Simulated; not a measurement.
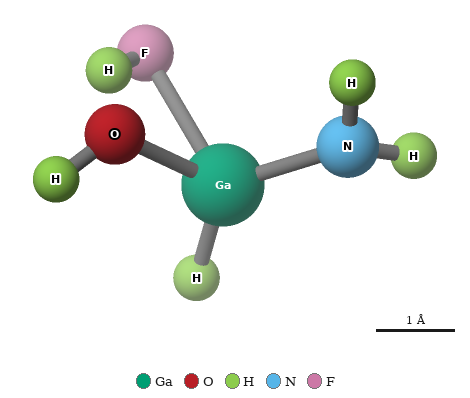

Fig. 1: The structure as given in the input (ball-and-stick view, seen at a tilt). Sticks mark near contacts. Bond lengths as drawn: F–Ga 2.16 Å, F–H 1.05 Å, Ga–H 1.55 Å, Ga–N 1.82 Å, Ga–O 1.91 Å, H–N 1.02 Å and H–O 0.97 Å.

# GaNH5OF: molecular dynamics (part 1 of 3)

The run: molecular dynamics of GaNH5OF. Method and program: RKS B3LYP-D4/def2-SVP.

It belongs to a series of runs on one base structure; here: dynamics from the highest image of the converged band.

The input
```yaml
crystal:
  periodic: [false, false, false]
  atoms:
    - { symbol: Ga, position_ang: [-0.037928, 0.203581, -0.103784] }
    - { symbol: O, position_ang: [0.093008, -0.10419, 1.777743] }
    - { symbol: H, position_ang: [-0.673997, -0.496649, 2.214208] }
    - { symbol: "N", position_ang: [1.553956, -0.182267, -0.892166] }
    - { symbol: H, position_ang: [2.40815, -0.123412, -0.344895] }
    - { symbol: H, position_ang: [1.731031, 0.063412, -1.861186] }
    - { symbol: H, position_ang: [-1.459593, 0.196398, -0.726342] }
    - { symbol: F, position_ang: [0.100995, 2.053873, 0.997849] }
    - { symbol: H, position_ang: [0.096477, 1.262253, 1.688872] }
basis:
  gaussian: { orbitals: def2-SVP }
hamiltonian:
  xc: b3lyp
  dispersion: d4
md:
  timestep: 0.5
  n_steps: 200
  ensemble: nve
  temperature: 100.0
  initial_velocities: maxwell_boltzmann
  seed: 5647
```

Hardware: 2 threads of Intel Xeon @ 2.50GHz (Skylake/Cascade Lake), 32 GiB of memory available, shared host.

Launched with:
```bash
dft run input.yaml --threads 2 --pin off --max-ram 3072MiB --backend cpu --events-out ev --progress --plain --runs-dir out
```

What the program printed
```
Engine: dft, x86_64-unknown-linux-gnu
Functional definition: B3LYP
  parameter a0 = 0.2
  parameter ax = 0.72
  parameter ac = 0.81
  exchange = (1 - a0 - ax)*slater_x + ax*b88_x + a0*exact_x
  correlation = (1 - ac)*vwn_rpa_c + ac*lyp_c
1051 factors; integrals over basis functions are off by at most 4.7e-4 eV
mean field evaluation 1: about -58693.1947 eV, gradient 8.1e1 eV
mean field evaluation 2: about -58661.9981 eV, gradient 1.4e2 eV
mean field evaluation 4: about -58704.6301 eV, gradient 1.0e1 eV
mean field evaluation 8: about -58704.7894 eV, gradient 1.9e-1 eV
mean field evaluation 16: about -58704.7895 eV, gradient 1.1e-5 eV
mean field -58704.78950113 eV, -2157.3612226311 hartree, gradient 1.1e-5 eV, S^2 0.000000; 0 other end points of the search recorded, 0 dependent functions left out
the calculation of the forces begins
reference -58704.78974457 eV, -2157.3612315772 hartree; 30, 30 occupied and 69, 69 virtual orbitals, 1051 factors
md step     0: t =     0.00 fs  T =   100.0 K  F+E_penalty+E_count = -58705.02352159 eV  E_kin = 0.090482 eV  conserved = -58704.93303960 eV  (27 SCF iters)
these checks for a lower state are left out or cut short: starts, cluster_reference, orbital_swaps, neighbouring_geometries, increment
1051 factors; integrals over basis functions are off by at most 4.6e-4 eV
mean field -58704.78728910 eV, -2157.3611413403 hartree, gradient 6.4e-5 eV, S^2 0.000000; 0 other end points of the search recorded, 0 dependent functions left out
the calculation of the forces begins
reference -58704.78753220 eV, -2157.3611502742 hartree; 30, 30 occupied and 69, 69 virtual orbitals, 1051 factors
md step     1: t =     0.50 fs  T =    97.8 K  F+E_penalty+E_count = -58705.02146462 eV  E_kin = 0.088476 eV  conserved = -58704.93298851 eV  (27 SCF iters)
[... from here on the SCF iterations and repeated set-up lines of each step are left out, up to the last step ...]
md step     2: t =     1.00 fs  T =    91.6 K  F+E_penalty+E_count = -58705.01576616 eV  E_kin = 0.082908 eV  conserved = -58704.93285788 eV  (28 SCF iters)
md step     3: t =     1.50 fs  T =    83.7 K  F+E_penalty+E_count = -58705.00842975 eV  E_kin = 0.075723 eV  conserved = -58704.93270717 eV  (28 SCF iters)
md step     4: t =     2.00 fs  T =    76.4 K  F+E_penalty+E_count = -58705.00176623 eV  E_kin = 0.069158 eV  conserved = -58704.93260826 eV  (28 SCF iters)
md step     5: t =     2.50 fs  T =    71.5 K  F+E_penalty+E_count = -58704.99729954 eV  E_kin = 0.064696 eV  conserved = -58704.93260305 eV  (24 SCF iters)
md step     6: t =     3.00 fs  T =    69.0 K  F+E_penalty+E_count = -58704.99512966 eV  E_kin = 0.062451 eV  conserved = -58704.93267840 eV  (24 SCF iters)
md step     7: t =     3.50 fs  T =    67.8 K  F+E_penalty+E_count = -58704.99412471 eV  E_kin = 0.061347 eV  conserved = -58704.93277794 eV  (24 SCF iters)
md step     8: t =     4.00 fs  T =    66.2 K  F+E_penalty+E_count = -58704.99276666 eV  E_kin = 0.059926 eV  conserved = -58704.93284084 eV  (24 SCF iters)
md step     9: t =     4.50 fs  T =    63.3 K  F+E_penalty+E_count = -58704.99008270 eV  E_kin = 0.057247 eV  conserved = -58704.93283575 eV  (28 SCF iters)
md step    10: t =     5.00 fs  T =    59.0 K  F+E_penalty+E_count = -58704.98614133 eV  E_kin = 0.053370 eV  conserved = -58704.93277110 eV  (24 SCF iters)
md step    11: t =     5.50 fs  T =    54.4 K  F+E_penalty+E_count = -58704.98193801 eV  E_kin = 0.049254 eV  conserved = -58704.93268368 eV  (24 SCF iters)
md step    12: t =     6.00 fs  T =    51.1 K  F+E_penalty+E_count = -58704.97883255 eV  E_kin = 0.046214 eV  conserved = -58704.93261816 eV  (24 SCF iters)
md step    13: t =     6.50 fs  T =    50.0 K  F+E_penalty+E_count = -58704.97785174 eV  E_kin = 0.045243 eV  conserved = -58704.93260871 eV  (24 SCF iters)
md step    14: t =     7.00 fs  T =    51.4 K  F+E_penalty+E_count = -58704.97915027 eV  E_kin = 0.046483 eV  conserved = -58704.93266736 eV  (28 SCF iters)
md step    15: t =     7.50 fs  T =    54.2 K  F+E_penalty+E_count = -58704.98182316 eV  E_kin = 0.049044 eV  conserved = -58704.93277918 eV  (28 SCF iters)
md step    16: t =     8.00 fs  T =    56.6 K  F+E_penalty+E_count = -58704.98414739 eV  E_kin = 0.051242 eV  conserved = -58704.93290490 eV  (28 SCF iters)
md step    17: t =     8.50 fs  T =    56.6 K  F+E_penalty+E_count = -58704.98420566 eV  E_kin = 0.051213 eV  conserved = -58704.93299232 eV  (28 SCF iters)
md step    18: t =     9.00 fs  T =    52.7 K  F+E_penalty+E_count = -58704.98070290 eV  E_kin = 0.047706 eV  conserved = -58704.93299646 eV  (27 SCF iters)
md step    19: t =     9.50 fs  T =    45.0 K  F+E_penalty+E_count = -58704.97365006 eV  E_kin = 0.040746 eV  conserved = -58704.93290393 eV  (28 SCF iters)
md step    20: t =    10.00 fs  T =    35.1 K  F+E_penalty+E_count = -58704.96454716 eV  E_kin = 0.031800 eV  conserved = -58704.93274701 eV  (28 SCF iters)
md step    21: t =    10.50 fs  T =    25.7 K  F+E_penalty+E_count = -58704.95586703 eV  E_kin = 0.023274 eV  conserved = -58704.93259316 eV  (24 SCF iters)
md step    22: t =    11.00 fs  T =    19.3 K  F+E_penalty+E_count = -58704.95001594 eV  E_kin = 0.017507 eV  conserved = -58704.93250937 eV  (25 SCF iters)
md step    23: t =    11.50 fs  T =    17.4 K  F+E_penalty+E_count = -58704.94830759 eV  E_kin = 0.015782 eV  conserved = -58704.93252526 eV  (23 SCF iters)
md step    24: t =    12.00 fs  T =    19.8 K  F+E_penalty+E_count = -58704.95051006 eV  E_kin = 0.017890 eV  conserved = -58704.93261984 eV  (25 SCF iters)
md step    25: t =    12.50 fs  T =    24.8 K  F+E_penalty+E_count = -58704.95516042 eV  E_kin = 0.022420 eV  conserved = -58704.93274021 eV  (25 SCF iters)
md step    26: t =    13.00 fs  T =    30.4 K  F+E_penalty+E_count = -58704.96037339 eV  E_kin = 0.027540 eV  conserved = -58704.93283369 eV  (25 SCF iters)
md step    27: t =    13.50 fs  T =    35.1 K  F+E_penalty+E_count = -58704.96465941 eV  E_kin = 0.031788 eV  conserved = -58704.93287136 eV  (27 SCF iters)
md step    28: t =    14.00 fs  T =    38.2 K  F+E_penalty+E_count = -58704.96738488 eV  E_kin = 0.034530 eV  conserved = -58704.93285447 eV  (28 SCF iters)
md step    29: t =    14.50 fs  T =    39.7 K  F+E_penalty+E_count = -58704.96876652 eV  E_kin = 0.035961 eV  conserved = -58704.93280576 eV  (27 SCF iters)
md step    30: t =    15.00 fs  T =    40.6 K  F+E_penalty+E_count = -58704.96951598 eV  E_kin = 0.036759 eV  conserved = -58704.93275726 eV  (28 SCF iters)
md step    31: t =    15.50 fs  T =    41.6 K  F+E_penalty+E_count = -58704.97034516 eV  E_kin = 0.037610 eV  conserved = -58704.93273521 eV  (28 SCF iters)
md step    32: t =    16.00 fs  T =    42.9 K  F+E_penalty+E_count = -58704.97155934 eV  E_kin = 0.038809 eV  conserved = -58704.93274988 eV  (28 SCF iters)
md step    33: t =    16.50 fs  T =    44.3 K  F+E_penalty+E_count = -58704.97290313 eV  E_kin = 0.040112 eV  conserved = -58704.93279076 eV  (28 SCF iters)
md step    34: t =    17.00 fs  T =    45.2 K  F+E_penalty+E_count = -58704.97372992 eV  E_kin = 0.040900 eV  conserved = -58704.93283038 eV  (27 SCF iters)
md step    35: t =    17.50 fs  T =    44.9 K  F+E_penalty+E_count = -58704.97343059 eV  E_kin = 0.040593 eV  conserved = -58704.93283710 eV  (28 SCF iters)
md step    36: t =    18.00 fs  T =    43.2 K  F+E_penalty+E_count = -58704.97191653 eV  E_kin = 0.039123 eV  conserved = -58704.93279387 eV  (24 SCF iters)
md step    37: t =    18.50 fs  T =    41.1 K  F+E_penalty+E_count = -58704.96986886 eV  E_kin = 0.037156 eV  conserved = -58704.93271282 eV  (25 SCF iters)
md step    38: t =    19.00 fs  T =    39.7 K  F+E_penalty+E_count = -58704.96854150 eV  E_kin = 0.035909 eV  conserved = -58704.93263275 eV  (25 SCF iters)
md step    39: t =    19.50 fs  T =    40.4 K  F+E_penalty+E_count = -58704.96916735 eV  E_kin = 0.036571 eV  conserved = -58704.93259644 eV  (24 SCF iters)
md step    40: t =    20.00 fs  T =    43.9 K  F+E_penalty+E_count = -58704.97230972 eV  E_kin = 0.039686 eV  conserved = -58704.93262323 eV  (24 SCF iters)
md step    41: t =    20.50 fs  T =    49.6 K  F+E_penalty+E_count = -58704.97756637 eV  E_kin = 0.044867 eV  conserved = -58704.93269897 eV  (24 SCF iters)
md step    42: t =    21.00 fs  T =    56.4 K  F+E_penalty+E_count = -58704.98377717 eV  E_kin = 0.050987 eV  conserved = -58704.93278970 eV  (27 SCF iters)
md step    43: t =    21.50 fs  T =    62.6 K  F+E_penalty+E_count = -58704.98954135 eV  E_kin = 0.056678 eV  conserved = -58704.93286366 eV  (28 SCF iters)
md step    44: t =    22.00 fs  T =    67.2 K  F+E_penalty+E_count = -58704.99371560 eV  E_kin = 0.060811 eV  conserved = -58704.93290432 eV  (28 SCF iters)
md step    45: t =    22.50 fs  T =    69.4 K  F+E_penalty+E_count = -58704.99568585 eV  E_kin = 0.062775 eV  conserved = -58704.93291041 eV  (28 SCF iters)
md step    46: t =    23.00 fs  T =    69.1 K  F+E_penalty+E_count = -58704.99539642 eV  E_kin = 0.062507 eV  conserved = -58704.93288988 eV  (28 SCF iters)
md step    47: t =    23.50 fs  T =    66.7 K  F+E_penalty+E_count = -58704.99322341 eV  E_kin = 0.060369 eV  conserved = -58704.93285408 eV  (28 SCF iters)
md step    48: t =    24.00 fs  T =    63.0 K  F+E_penalty+E_count = -58704.98978579 eV  E_kin = 0.056972 eV  conserved = -58704.93281397 eV  (28 SCF iters)
md step    49: t =    24.50 fs  T =    58.6 K  F+E_penalty+E_count = -58704.98576111 eV  E_kin = 0.052983 eV  conserved = -58704.93277804 eV  (27 SCF iters)
md step    50: t =    25.00 fs  T =    54.2 K  F+E_penalty+E_count = -58704.98174897 eV  E_kin = 0.048999 eV  conserved = -58704.93275016 eV  (28 SCF iters)
md step    51: t =    25.50 fs  T =    50.3 K  F+E_penalty+E_count = -58704.97821432 eV  E_kin = 0.045486 eV  conserved = -58704.93272873 eV  (24 SCF iters)
md step    52: t =    26.00 fs  T =    47.3 K  F+E_penalty+E_count = -58704.97551802 eV  E_kin = 0.042809 eV  conserved = -58704.93270891 eV  (25 SCF iters)
md step    53: t =    26.50 fs  T =    45.6 K  F+E_penalty+E_count = -58704.97399197 eV  E_kin = 0.041303 eV  conserved = -58704.93268912 eV  (24 SCF iters)
md step    54: t =    27.00 fs  T =    45.6 K  F+E_penalty+E_count = -58704.97395415 eV  E_kin = 0.041276 eV  conserved = -58704.93267858 eV  (25 SCF iters)
md step    55: t =    27.50 fs  T =    47.4 K  F+E_penalty+E_count = -58704.97555762 eV  E_kin = 0.042862 eV  conserved = -58704.93269553 eV  (25 SCF iters)
md step    56: t =    28.00 fs  T =    50.6 K  F+E_penalty+E_count = -58704.97850833 eV  E_kin = 0.045756 eV  conserved = -58704.93275247 eV  (26 SCF iters)
md step    57: t =    28.50 fs  T =    54.2 K  F+E_penalty+E_count = -58704.98188566 eV  E_kin = 0.049048 eV  conserved = -58704.93283738 eV  (26 SCF iters)
md step    58: t =    29.00 fs  T =    56.8 K  F+E_penalty+E_count = -58704.98433294 eV  E_kin = 0.051419 eV  conserved = -58704.93291355 eV  (26 SCF iters)
md step    59: t =    29.50 fs  T =    57.1 K  F+E_penalty+E_count = -58704.98461651 eV  E_kin = 0.051674 eV  conserved = -58704.93294232 eV  (27 SCF iters)
md step    60: t =    30.00 fs  T =    54.5 K  F+E_penalty+E_count = -58704.98221784 eV  E_kin = 0.049309 eV  conserved = -58704.93290915 eV  (27 SCF iters)
md step    61: t =    30.50 fs  T =    49.4 K  F+E_penalty+E_count = -58704.97757190 eV  E_kin = 0.044741 eV  conserved = -58704.93283046 eV  (28 SCF iters)
md step    62: t =    31.00 fs  T =    43.2 K  F+E_penalty+E_count = -58704.97183741 eV  E_kin = 0.039098 eV  conserved = -58704.93273969 eV  (27 SCF iters)
md step    63: t =    31.50 fs  T =    37.3 K  F+E_penalty+E_count = -58704.96639250 eV  E_kin = 0.033725 eV  conserved = -58704.93266797 eV  (27 SCF iters)
md step    64: t =    32.00 fs  T =    32.8 K  F+E_penalty+E_count = -58704.96234488 eV  E_kin = 0.029712 eV  conserved = -58704.93263332 eV  (25 SCF iters)
md step    65: t =    32.50 fs  T =    30.5 K  F+E_penalty+E_count = -58704.96023789 eV  E_kin = 0.027599 eV  conserved = -58704.93263851 eV  (25 SCF iters)
md step    66: t =    33.00 fs  T =    30.2 K  F+E_penalty+E_count = -58704.95999326 eV  E_kin = 0.027319 eV  conserved = -58704.93267454 eV  (25 SCF iters)
md step    67: t =    33.50 fs  T =    31.3 K  F+E_penalty+E_count = -58704.96105212 eV  E_kin = 0.028329 eV  conserved = -58704.93272322 eV  (24 SCF iters)
md step    68: t =    34.00 fs  T =    33.0 K  F+E_penalty+E_count = -58704.96266516 eV  E_kin = 0.029904 eV  conserved = -58704.93276119 eV  (24 SCF iters)
md step    69: t =    34.50 fs  T =    34.8 K  F+E_penalty+E_count = -58704.96426023 eV  E_kin = 0.031492 eV  conserved = -58704.93276825 eV  (25 SCF iters)
md step    70: t =    35.00 fs  T =    36.5 K  F+E_penalty+E_count = -58704.96575053 eV  E_kin = 0.033011 eV  conserved = -58704.93273935 eV  (25 SCF iters)
md step    71: t =    35.50 fs  T =    38.6 K  F+E_penalty+E_count = -58704.96759163 eV  E_kin = 0.034896 eV  conserved = -58704.93269599 eV  (25 SCF iters)
md step    72: t =    36.00 fs  T =    41.7 K  F+E_penalty+E_count = -58704.97044689 eV  E_kin = 0.037769 eV  conserved = -58704.93267799 eV  (25 SCF iters)
md step    73: t =    36.50 fs  T =    46.3 K  F+E_penalty+E_count = -58704.97457761 eV  E_kin = 0.041859 eV  conserved = -58704.93271877 eV  (26 SCF iters)
md step    74: t =    37.00 fs  T =    51.4 K  F+E_penalty+E_count = -58704.97935282 eV  E_kin = 0.046538 eV  conserved = -58704.93281472 eV  (27 SCF iters)
md step    75: t =    37.50 fs  T =    55.7 K  F+E_penalty+E_count = -58704.98331978 eV  E_kin = 0.050401 eV  conserved = -58704.93291928 eV  (27 SCF iters)
md step    76: t =    38.00 fs  T =    57.4 K  F+E_penalty+E_count = -58704.98491174 eV  E_kin = 0.051941 eV  conserved = -58704.93297096 eV  (27 SCF iters)
md step    77: t =    38.50 fs  T =    55.7 K  F+E_penalty+E_count = -58704.98337573 eV  E_kin = 0.050442 eV  conserved = -58704.93293370 eV  (26 SCF iters)
md step    78: t =    39.00 fs  T =    51.4 K  F+E_penalty+E_count = -58704.97931966 eV  E_kin = 0.046501 eV  conserved = -58704.93281875 eV  (26 SCF iters)
md step    79: t =    39.50 fs  T =    46.3 K  F+E_penalty+E_count = -58704.97454577 eV  E_kin = 0.041870 eV  conserved = -58704.93267582 eV  (27 SCF iters)
md step    80: t =    40.00 fs  T =    42.8 K  F+E_penalty+E_count = -58704.97129089 eV  E_kin = 0.038725 eV  conserved = -58704.93256541 eV  (25 SCF iters)
md step    81: t =    40.50 fs  T =    42.8 K  F+E_penalty+E_count = -58704.97129046 eV  E_kin = 0.038760 eV  conserved = -58704.93253086 eV  (24 SCF iters)
md step    82: t =    41.00 fs  T =    47.0 K  F+E_penalty+E_count = -58704.97509772 eV  E_kin = 0.042515 eV  conserved = -58704.93258290 eV  (24 SCF iters)
md step    83: t =    41.50 fs  T =    54.4 K  F+E_penalty+E_count = -58704.98190648 eV  E_kin = 0.049207 eV  conserved = -58704.93269921 eV  (24 SCF iters)
md step    84: t =    42.00 fs  T =    63.1 K  F+E_penalty+E_count = -58704.98989304 eV  E_kin = 0.057058 eV  conserved = -58704.93283522 eV  (27 SCF iters)
md step    85: t =    42.50 fs  T =    70.7 K  F+E_penalty+E_count = -58704.99691460 eV  E_kin = 0.063975 eV  conserved = -58704.93294003 eV  (27 SCF iters)
md step    86: t =    43.00 fs  T =    75.5 K  F+E_penalty+E_count = -58705.00130673 eV  E_kin = 0.068332 eV  conserved = -58704.93297466 eV  (26 SCF iters)
md step    87: t =    43.50 fs  T =    76.9 K  F+E_penalty+E_count = -58705.00248981 eV  E_kin = 0.069561 eV  conserved = -58704.93292880 eV  (27 SCF iters)
md step    88: t =    44.00 fs  T =    75.5 K  F+E_penalty+E_count = -58705.00112543 eV  E_kin = 0.068297 eV  conserved = -58704.93282874 eV  (27 SCF iters)
md step    89: t =    44.50 fs  T =    72.9 K  F+E_penalty+E_count = -58704.99870313 eV  E_kin = 0.065974 eV  conserved = -58704.93272954 eV  (26 SCF iters)
md step    90: t =    45.00 fs  T =    70.8 K  F+E_penalty+E_count = -58704.99670180 eV  E_kin = 0.064016 eV  conserved = -58704.93268563 eV  (26 SCF iters)
md step    91: t =    45.50 fs  T =    69.7 K  F+E_penalty+E_count = -58704.99576902 eV  E_kin = 0.063052 eV  conserved = -58704.93271691 eV  (27 SCF iters)
md step    92: t =    46.00 fs  T =    69.2 K  F+E_penalty+E_count = -58704.99542479 eV  E_kin = 0.062630 eV  conserved = -58704.93279507 eV  (27 SCF iters)
md step    93: t =    46.50 fs  T =    68.1 K  F+E_penalty+E_count = -58704.99448892 eV  E_kin = 0.061626 eV  conserved = -58704.93286282 eV  (27 SCF iters)
md step    94: t =    47.00 fs  T =    65.3 K  F+E_penalty+E_count = -58704.99194376 eV  E_kin = 0.059072 eV  conserved = -58704.93287148 eV  (28 SCF iters)
md step    95: t =    47.50 fs  T =    60.6 K  F+E_penalty+E_count = -58704.98767268 eV  E_kin = 0.054863 eV  conserved = -58704.93280960 eV  (28 SCF iters)
md step    96: t =    48.00 fs  T =    55.2 K  F+E_penalty+E_count = -58704.98264467 eV  E_kin = 0.049940 eV  conserved = -58704.93270494 eV  (24 SCF iters)
md step    97: t =    48.50 fs  T =    50.7 K  F+E_penalty+E_count = -58704.97849027 eV  E_kin = 0.045883 eV  conserved = -58704.93260744 eV  (24 SCF iters)
md step    98: t =    49.00 fs  T =    48.8 K  F+E_penalty+E_count = -58704.97673072 eV  E_kin = 0.044166 eV  conserved = -58704.93256431 eV  (24 SCF iters)
md step    99: t =    49.50 fs  T =    50.2 K  F+E_penalty+E_count = -58704.97804510 eV  E_kin = 0.045446 eV  conserved = -58704.93259910 eV  (24 SCF iters)
md step   100: t =    50.00 fs  T =    54.4 K  F+E_penalty+E_count = -58704.98189368 eV  E_kin = 0.049189 eV  conserved = -58704.93270486 eV  (24 SCF iters)
md step   101: t =    50.50 fs  T =    59.4 K  F+E_penalty+E_count = -58704.98663075 eV  E_kin = 0.053784 eV  conserved = -58704.93284651 eV  (28 SCF iters)
md step   102: t =    51.00 fs  T =    63.1 K  F+E_penalty+E_count = -58704.99006085 eV  E_kin = 0.057088 eV  conserved = -58704.93297303 eV  (28 SCF iters)
md step   103: t =    51.50 fs  T =    63.2 K  F+E_penalty+E_count = -58704.99024509 eV  E_kin = 0.057211 eV  conserved = -58704.93303459 eV  (28 SCF iters)
md step   104: t =    52.00 fs  T =    58.9 K  F+E_penalty+E_count = -58704.98628136 eV  E_kin = 0.053280 eV  conserved = -58704.93300153 eV  (28 SCF iters)
md step   105: t =    52.50 fs  T =    50.7 K  F+E_penalty+E_count = -58704.97875410 eV  E_kin = 0.045874 eV  conserved = -58704.93288035 eV  (28 SCF iters)
md step   106: t =    53.00 fs  T =    40.8 K  F+E_penalty+E_count = -58704.96961039 eV  E_kin = 0.036893 eV  conserved = -58704.93271745 eV  (27 SCF iters)
md step   107: t =    53.50 fs  T =    31.9 K  F+E_penalty+E_count = -58704.96142360 eV  E_kin = 0.028842 eV  conserved = -58704.93258153 eV  (25 SCF iters)
```
